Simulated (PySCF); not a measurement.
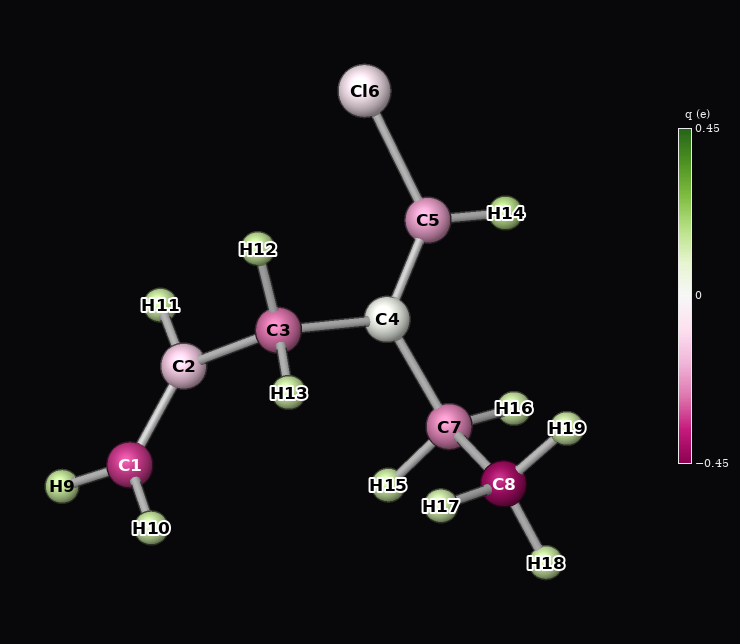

Atoms are coloured by their IAO charges. The computed structure is the end point of a PBE0-D3(BJ)/def2-SVP optimisation. No frequency run is at hand to confirm it as a minimum. Method: PBE0/pcSseg-1 in dichloromethane (IEF-PCM) (PySCF 2.14.0).

Question: Which atom carries the highest charge (most positive or least negative)?

Answer: H14 (0.17 e).

Question: And the lowest?

Answer: C8 (−0.41 e).

Give the IAO charges atom by atom.

```tsv
atom	value (e)
C1	−0.33
C2	−0.13
C3	−0.27
C4	0.02
C5	−0.21
Cl6	−0.06
C7	−0.25
C8	−0.41
H9	0.15
H10	0.15
H11	0.15
H12	0.16
H13	0.15
H14	0.17
H15	0.14
H16	0.14
H17	0.14
H18	0.15
H19	0.14
```

Timing: the PBE0/pcSseg-1 NMR shielding run behind this (19 atoms in its input) took 2 min of wall time on one thread (processor not recorded).
